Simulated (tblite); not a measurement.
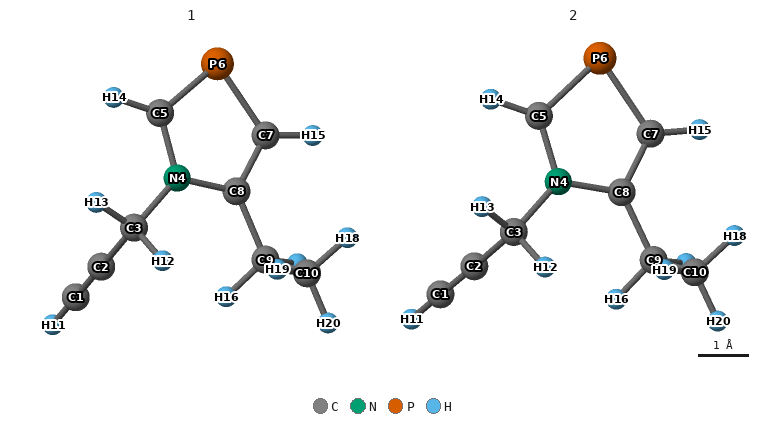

Two geometries of C₈H₁₀NP, drawn at one scale. One is the start of a relaxation, the other its converged end. A ball-and-stick model, seen face on.

Theory: tblite 0.8.0, GFN2-xTB geometry optimisation, gas phase. 

Q: Which of the two is the end point?

A: Structure 1 is the relaxed one. Over 86 geometry steps the energy falls by 0.536 eV. An H atom moves most after the best rigid fit: 0.48 Å. Largest moves by element: H 0.48 Å, C 0.35 Å, P 0.12 Å, N 0.10 Å. Among the contacts that change: C–P 1.839 → 1.713 Å, C–P 1.835 → 1.756 Å, C–N 1.387 → 1.355 Å, C–N 1.479 → 1.447 Å. Among the angles between lasting bonds that change: P–C–H 118.2° → 123.9°, P–C–H 121.8° → 126.8°, C–P–C 83.0° → 87.9°.
